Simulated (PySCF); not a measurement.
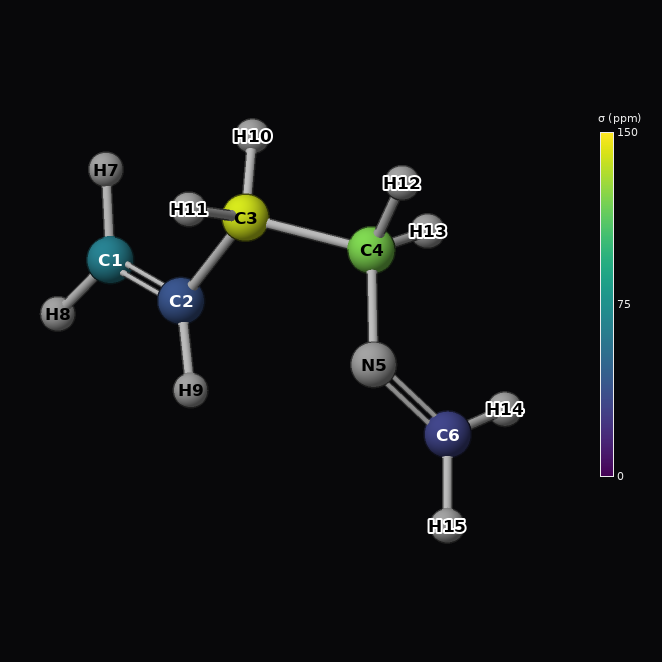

Atoms are coloured by their isotropic NMR shieldings (C only, the others grey). Geometry: a frame of a GFN2-xTB molecular-dynamics simulation, not a minimum. Level of theory: GIAO PBE0/pcSseg-1 NMR shielding, non-relativistic, gas phase (PySCF 2.14.0).

List the isotropic NMR shieldings of the C atoms.

```csv
atom,σ (ppm)
C1,64.0
C2,38.7
C3,139.2
C4,120.5
C6,30.5
```

Cost: the PBE0/pcSseg-1 NMR shielding run behind this (15 atoms in its input) needed 40 s of wall time on one thread (processor not recorded).
